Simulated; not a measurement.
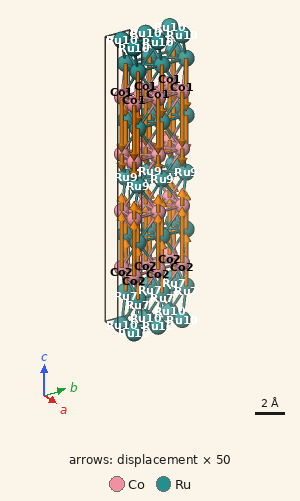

This is a relaxation of a crystal of Co$_{2}$Ru$_{3}$ (a generated structure, set up in P-6m2) (coarse preliminary run). The starting structure is drawn; orange arrows show the displacements (the part carried along by the change of the cell is left out), 50 times their true length.

A ball-and-stick model of the cell of the calculation, repeated 2 × 3 × 1 with one cell outlined, seen slightly off an axis.

Level of theory: DFT PBE, scalar-relativistic, plane waves, PAW. Set-up: plane-wave cutoff 420 eV; k-point mesh 6 × 6 × 1; occupations gaussian; smearing width 0.1 eV; collinear spin; cell and atoms relaxed; force threshold 0.04 eV/Å; at most 70 steps.

What did the optimiser do to the structure, and how much energy did it gain?

Answer. After 3 accepted moves (4 points after the start) the energy has fallen by 34.8 meV per atom. Largest force component: 1.1 eV/Å at the start, 0.0078 eV/Å at the end. The pressure goes from 14.08 to 0.04 GPa. The SCF was repeated once at an unchanged geometry on a basis and grid sized afresh for the cell, which shifted the energy by 0.4 meV per atom at most. The largest moves relative to the cell, 0.082 Å, are those of Co atoms. By element the largest moves are Co 0.082 Å, Ru 0.078 Å. The volume changes by +4.3 %, with a = b 2.613 → 2.665 Å (+2.0 %), c 20.643 → 20.700 Å (+0.3 %). Some distances before and after: Ru–Ru 2.557 → 2.642 Å, Ru–Ru 2.613 → 2.665 Å, Co–Co 2.613 → 2.665 Å, Co–Ru 2.557 → 2.583 Å. The space group stays P-6m2 (No. 187). The run took 68 s on 4 threads of Intel(R) Xeon(R) Processor @ 2.50GHz (Skylake/Cascade Lake), on a shared host, peak memory 0.69 GiB.

Limits of the set-up: the k-point mesh may be coarse for a cell with partly filled bands.
